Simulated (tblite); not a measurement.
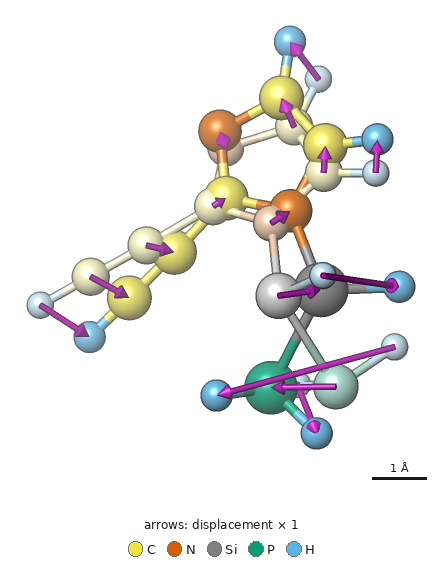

This is a relaxation of C5H6N2PSi (multiplicity 2). The starting structure is drawn faded, the final one solid; purple arrows show the displacements, at their true length. The two geometries are superimposed by the best rigid fit.

A ball-and-stick model, seen at a tilt.

Theory: GFN2-xTB geometry optimisation, gas phase in tblite. 

Atoms of which element are displaced furthest, and by how much?

Hydrogen: up to 3.58 Å, against 1.26 Å for phosphorus.

What happened in the run?

Over 197 geometry steps the energy falls by 9.54 kcal/mol. An H atom moves most after the best rigid fit: 3.58 Å. By element the largest moves are H 3.58 Å, P 1.26 Å, Si 0.93 Å, C 0.86 Å, N 0.46 Å. Among the contacts that change: C–C 1.436 → 1.403 Å, H–P 1.419 → 1.388 Å, C–H 1.076 → 1.049 Å, C–N 1.376 → 1.357 Å. Among the angles between lasting bonds that change: N–Si–H 110.7° → 101.7°, Si–P–H 97.4° → 92.3°, C–C–N 127.4° → 122.6°. Among other motions, torsion angles change about P–Si by about 140°, N–Si by about 70°. The run took 1.8 s on 1 thread of Arm Neoverse V1 (shared host).
